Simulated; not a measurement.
**Nudged elastic band of C3H8BNO (part 1 of 2)**

The run: nudged elastic band of C3H8BNO. Method and program: RKS PBE0-D4/def2-SVP.

One setting was made poor on purpose. It belongs to a series of runs on one base structure; here: band between the two ends.

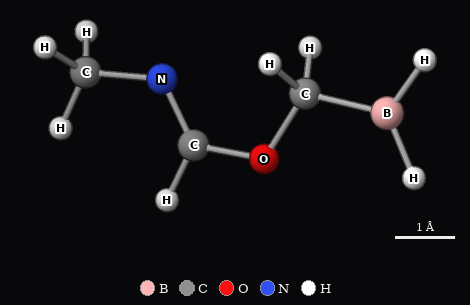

Fig. 1: The input geometry (ball-and-stick view, seen at a tilt).

Results in brief

```json
{"quantity": "outcome", "value": "converged"}
{"quantity": "barrier, forward", "value": "0.993 eV"}
{"quantity": "barrier, backward", "value": "0.021 eV"}
{"quantity": "hardware", "value": "2 threads of Intel Xeon (Sapphire Rapids), 16 GiB of memory available, shared host"}
{"quantity": "wall time", "value": "6.1 min (CPU time 12 min)"}
{"quantity": "peak memory", "value": "0.31 GiB"}
```

Remarks

A deliberately poor setting: loose force. The order of the saddle point was not checked.

Input
```yaml
crystal:
  periodic: [false, false, false]
  atoms:
    - { symbol: B, position_ang: [1.837982, -2.168971, 0.960039] }
    - { symbol: C, position_ang: [1.030322, -0.901213, 0.587312] }
    - { symbol: O, position_ang: [-0.126023, -1.162277, -0.189745] }
    - { symbol: C, position_ang: [-0.851146, -0.105579, -0.553611] }
    - { symbol: "N", position_ang: [-0.565316, 1.084176, -0.251068] }
    - { symbol: C, position_ang: [-1.431193, 2.132308, -0.706345] }
    - { symbol: H, position_ang: [1.514439, -3.275025, 0.601792] }
    - { symbol: H, position_ang: [2.830168, -2.01736, 1.634028] }
    - { symbol: H, position_ang: [0.761027, -0.338401, 1.504533] }
    - { symbol: H, position_ang: [1.696405, -0.185702, 0.060945] }
    - { symbol: H, position_ang: [-1.727627, -0.424523, -1.147814] }
    - { symbol: H, position_ang: [-2.300649, 1.78053, -1.29785] }
    - { symbol: H, position_ang: [-1.81539, 2.705612, 0.153301] }
    - { symbol: H, position_ang: [-0.865901, 2.847125, -1.326717] }
basis:
  gaussian: { orbitals: def2-SVP }
hamiltonian:
  xc: pbe0
  dispersion: d4
neb:
  order_check: false
  images: 5
  f_tol: 0.2
  max_iterations: 60
  final_atoms:
    - { symbol: B, position_ang: [1.91164531, -2.21089898, 0.85415695] }
    - { symbol: C, position_ang: [0.87401525, -1.18329971, 0.85276059] }
    - { symbol: O, position_ang: [-0.26702921, -1.33375476, 0.01557692] }
    - { symbol: C, position_ang: [-0.90175222, -0.33646163, -0.42868107] }
    - { symbol: "N", position_ang: [-0.51306057, 0.91182068, -0.21814483] }
    - { symbol: C, position_ang: [-1.16536987, 2.07824488, -0.75268977] }
    - { symbol: H, position_ang: [1.84846472, -3.1734116, 0.11589077] }
    - { symbol: H, position_ang: [2.86114341, -2.07177528, 1.59891372] }
    - { symbol: H, position_ang: [0.75722055, -0.3156659, 1.51314833] }
    - { symbol: H, position_ang: [0.42032179, 0.98281393, 0.19754874] }
    - { symbol: H, position_ang: [-1.79785017, -0.54043405, -1.02444987] }
    - { symbol: H, position_ang: [-2.09487532, 1.78336142, -1.25933356] }
    - { symbol: H, position_ang: [-1.42143531, 2.7874345, 0.04931363] }
    - { symbol: H, position_ang: [-0.52434038, 2.59272652, -1.48521057] }
  initial_path:
    images:
      - { positions_ang: [[1.837982, -2.168971, 0.960039], [1.030322, -0.901213, 0.587312], [-0.126023, -1.162277, -0.189745], [-0.851146, -0.105579, -0.553611], [-0.565316, 1.084176, -0.251068], [-1.431193, 2.132308, -0.706345], [1.514439, -3.275025, 0.601792], [2.830168, -2.01736, 1.634028], [0.761027, -0.338401, 1.504533], [1.696405, -0.185702, 0.060945], [-1.727627, -0.424523, -1.147814], [-2.300649, 1.78053, -1.29785], [-1.81539, 2.705612, 0.153301], [-0.865901, 2.847125, -1.326717]] }
      - { positions_ang: [[1.9079333, -2.19053558, 1.00869335], [1.0965187, -0.88131113, 0.64850154], [-0.03915348, -1.14317393, -0.17600417], [-0.7752341, -0.10433358, -0.56994936], [-0.56338484, 1.0947733, -0.25170175], [-1.43709697, 2.15156042, -0.7088727], [1.9230248, -3.06137649, 0.49164928], [2.39377601, -2.32808531, 1.69369769], [0.78435785, -0.35985867, 1.59020962], [1.36141243, -0.14469546, -0.0326345], [-1.65104072, -0.41569526, -1.18941427], [-2.35992735, 1.84096715, -0.99783913], [-1.60708482, 2.85960884, 0.00816784], [-1.04700283, 2.65285571, -1.48570343]] }
      - { positions_ang: [[1.9778846, -2.21210016, 1.0573477], [1.16271539, -0.86140926, 0.70969108], [0.04771605, -1.12407086, -0.16226334], [-0.6993222, -0.10308817, -0.58628771], [-0.56145368, 1.10537059, -0.25233549], [-1.44300093, 2.17081284, -0.7114004], [2.33161061, -2.84772797, 0.38150656], [1.95738401, -2.63881063, 1.75336738], [0.8076887, -0.38131634, 1.67588624], [1.02641986, -0.10368893, -0.12621401], [-1.57445443, -0.40686752, -1.23101455], [-2.4192057, 1.90140429, -0.69782827], [-1.39877963, 3.01360568, -0.13696532], [-1.22810466, 2.45858643, -1.64468987]] }
      - { positions_ang: [[2.04783591, -2.23366474, 1.10600205], [1.22891209, -0.84150739, 0.77088062], [0.13458557, -1.10496779, -0.14852251], [-0.6234103, -0.10184275, -0.60262607], [-0.55952252, 1.11596789, -0.25296924], [-1.4489049, 2.19006525, -0.71392809], [2.74019641, -2.63407946, 0.27136384], [1.52099202, -2.94953594, 1.81303707], [0.83101955, -0.40277401, 1.76156286], [0.6914273, -0.06268239, -0.21979351], [-1.49786815, -0.39803978, -1.27261482], [-2.47848405, 1.96184144, -0.3978174], [-1.19047445, 3.16760252, -0.28209848], [-1.40920649, 2.26431714, -1.8036763]] }
      - { positions_ang: [[2.00243904, -2.22607615, 1.02205369], [1.11061315, -0.95543816, 0.79817394], [0.00071398, -1.18123011, -0.0938227], [-0.71619094, -0.18004904, -0.5446444], [-0.5440352, 1.04791882, -0.2413611], [-1.35439322, 2.1527918, -0.72684865], [2.44295252, -2.81385684, 0.21953948], [1.96770915, -2.65694905, 1.74166262], [0.80641988, -0.37373797, 1.67875802], [0.6010588, 0.28581638, -0.08067943], [-1.59786216, -0.44550454, -1.18989317], [-2.35061447, 1.9023481, -0.68498945], [-1.2674614, 3.04087984, -0.17162778], [-1.11425112, 2.37378694, -1.69752106]] }
      - { positions_ang: [[1.95704217, -2.21848757, 0.93810532], [0.9923142, -1.06936894, 0.82546727], [-0.13315761, -1.25749244, -0.03912289], [-0.80897158, -0.25825534, -0.48666274], [-0.52854789, 0.97986975, -0.22975297], [-1.25988154, 2.11551834, -0.73976921], [2.14570862, -2.99363422, 0.16771513], [2.41442628, -2.36436216, 1.67028817], [0.78182021, -0.34470194, 1.59595318], [0.5106903, 0.63431515, 0.05843466], [-1.69785616, -0.49296929, -1.10717152], [-2.22274489, 1.84285476, -0.97216151], [-1.34444835, 2.91415717, -0.06115707], [-0.81929575, 2.48325673, -1.59136582]] }
      - { positions_ang: [[1.91164531, -2.21089898, 0.85415695], [0.87401525, -1.18329971, 0.85276059], [-0.26702921, -1.33375476, 0.01557692], [-0.90175222, -0.33646163, -0.42868107], [-0.51306057, 0.91182068, -0.21814483], [-1.16536987, 2.07824488, -0.75268977], [1.84846472, -3.1734116, 0.11589077], [2.86114341, -2.07177528, 1.59891372], [0.75722055, -0.3156659, 1.51314833], [0.42032179, 0.98281393, 0.19754874], [-1.79785017, -0.54043405, -1.02444987], [-2.09487532, 1.78336142, -1.25933356], [-1.42143531, 2.7874345, 0.04931363], [-0.52434038, 2.59272652, -1.48521057]] }
```

Command:
```bash
dft run input.yaml --threads 2 --pin off --max-ram 3072MiB --backend cpu --events-out ev --progress --plain --runs-dir out
```

What the program printed
```
Engine: dft, x86_64-unknown-linux-gnu
Functional definition: PBE0
  parameter a = 0.25
  parameter kappa = 0.804
  parameter beta = 0.06672455060314922
  exchange = (1 - a)*pbe_x(kappa = kappa, mu = beta*pi^2/3) + a*exact_x
  correlation = pbe_c(beta = beta)
1403 factors; integrals over basis functions are off by at most 3.2e-4 eV
mean field evaluation 1: about -7433.2363 eV, gradient 4.9e1 eV
mean field evaluation 2: about -7429.8907 eV, gradient 6.3e1 eV
mean field evaluation 4: about -7438.9282 eV, gradient 3.9e0 eV
mean field evaluation 8: about -7439.0214 eV, gradient 4.1e-1 eV
mean field evaluation 16: about -7439.0218 eV, gradient 1.5e-5 eV
mean field -7439.02176919 eV, -273.3790076678 hartree, gradient 1.5e-5 eV, S^2 0.000000; 0 other end points of the search recorded, 0 dependent functions left out
the calculation of the forces begins
reference -7439.02180022 eV, -273.3790088080 hartree; 23, 23 occupied and 101, 101 virtual orbitals, 1403 factors
1403 factors; integrals over basis functions are off by at most 1.2e-3 eV
mean field evaluation 32: about -7438.0458 eV, gradient 5.4e-4 eV
mean field -7438.04577999 eV, -273.3431407260 hartree, gradient 2.5e-5 eV, S^2 0.000000; 0 other end points of the search recorded, 0 dependent functions left out
[... from here on the field's lines of each further geometry are left out, up to the last ...]
NEB iter   1: max|band force component| = 2.409e1 eV/Å  barrier→ = 8.3313 eV  barrier← = 7.3598 eV  Δτ_max = 0.1996 Å  (199 SCF iters)
NEB iter   2: max|band force component| = 6.125e0 eV/Å  barrier→ = 4.5775 eV  barrier← = 3.6060 eV  Δτ_max = 0.2000 Å  (167 SCF iters)
NEB iter   3: max|band force component| = 5.270e0 eV/Å  barrier→ = 3.1971 eV  barrier← = 2.2256 eV  Δτ_max = 0.2000 Å  (160 SCF iters)
NEB iter   4: max|band force component| = 4.208e0 eV/Å  barrier→ = 1.7195 eV  barrier← = 0.7480 eV  Δτ_max = 0.2000 Å  (154 SCF iters)
NEB iter   5: max|band force component| = 1.730e0 eV/Å  barrier→ = 1.0171 eV  barrier← = 0.0455 eV  Δτ_max = 0.2000 Å  (153 SCF iters)
NEB iter   6: max|band force component| = 1.187e0 eV/Å  barrier→ = 1.0057 eV  barrier← = 0.0342 eV  Δτ_max = 0.2000 Å  (154 SCF iters)
NEB iter   7: max|band force component| = 8.271e-1 eV/Å  barrier→ = 0.9994 eV  barrier← = 0.0279 eV  Δτ_max = 0.1999 Å  (152 SCF iters)
NEB iter   8: max|band force component| = 7.666e-1 eV/Å  barrier→ = 0.9988 eV  barrier← = 0.0273 eV  Δτ_max = 0.2000 Å  (152 SCF iters)
NEB iter   9: max|band force component| = 1.078e0 eV/Å  barrier→ = 0.9989 eV  barrier← = 0.0274 eV  Δτ_max = 0.2000 Å  (147 SCF iters)
NEB iter  10: max|band force component| = 1.109e0 eV/Å  barrier→ = 0.9974 eV  barrier← = 0.0259 eV  Δτ_max = 0.2000 Å  (151 SCF iters)
NEB iter  11: max|band force component| = 8.212e-1 eV/Å  barrier→ = 0.9940 eV  barrier← = 0.0224 eV  Δτ_max = 0.1995 Å  (150 SCF iters)
NEB iter  12: max|band force component| = 6.619e-1 eV/Å  barrier→ = 0.9914 eV  barrier← = 0.0199 eV  Δτ_max = 0.1977 Å  (151 SCF iters)
NEB iter  13: max|band force component| = 4.244e-1 eV/Å  barrier→ = 0.9876 eV  barrier← = 0.0161 eV  CI = image 5  Δτ_max = 0.1989 Å  (151 SCF iters)
NEB iter  14: max|band force component| = 1.537e0 eV/Å  barrier→ = 1.0462 eV  barrier← = 0.0747 eV  CI = image 4  Δτ_max = 0.1001 Å  (152 SCF iters)
NEB iter  15: max|band force component| = 1.249e0 eV/Å  barrier→ = 1.1994 eV  barrier← = 0.2279 eV  CI = image 4  Δτ_max = 0.0999 Å  (152 SCF iters)
NEB iter  16: max|band force component| = 8.303e-1 eV/Å  barrier→ = 1.2652 eV  barrier← = 0.2937 eV  CI = image 4  Δτ_max = 0.1005 Å  (156 SCF iters)
NEB iter  17: max|band force component| = 5.660e-1 eV/Å  barrier→ = 1.2363 eV  barrier← = 0.2647 eV  CI = image 4  Δτ_max = 0.1974 Å  (156 SCF iters)
NEB iter  18: max|band force component| = 8.262e-1 eV/Å  barrier→ = 1.1560 eV  barrier← = 0.1845 eV  CI = image 4  Δτ_max = 0.1005 Å  (156 SCF iters)
NEB iter  19: max|band force component| = 6.508e-1 eV/Å  barrier→ = 1.0814 eV  barrier← = 0.1098 eV  CI = image 4  Δτ_max = 0.1998 Å  (146 SCF iters)
NEB iter  20: max|band force component| = 4.601e-1 eV/Å  barrier→ = 1.0905 eV  barrier← = 0.1190 eV  CI = image 4  Δτ_max = 0.1460 Å  (155 SCF iters)
NEB iter  21: max|band force component| = 3.839e-1 eV/Å  barrier→ = 1.0464 eV  barrier← = 0.0748 eV  CI = image 4  Δτ_max = 0.0729 Å  (156 SCF iters)
NEB iter  22: max|band force component| = 2.653e-1 eV/Å  barrier→ = 1.0256 eV  barrier← = 0.0541 eV  CI = image 4  Δτ_max = 0.1458 Å  (151 SCF iters)
the calculation of the forces begins
reference -7438.02678746 eV, -273.3424427637 hartree; 23, 23 occupied and 101, 101 virtual orbitals, 1403 factors
1404 factors; integrals over basis functions are off by at most 8.4e-4 eV
mean field -7438.01372247 eV, -273.3419626338 hartree, gradient 1.6e-5 eV, S^2 0.000000; 1 other end points of the search recorded, 0 dependent functions left out
the calculation of the forces begins
reference -7438.01375482 eV, -273.3419638228 hartree; 23, 23 occupied and 101, 101 virtual orbitals, 1404 factors
NEB iter  23: max|band force component| = 1.994e-1 eV/Å  barrier→ = 0.9930 eV  barrier← = 0.0215 eV  CI = image 4  Δτ_max = 0.0000 Å  (300 SCF iters)
```
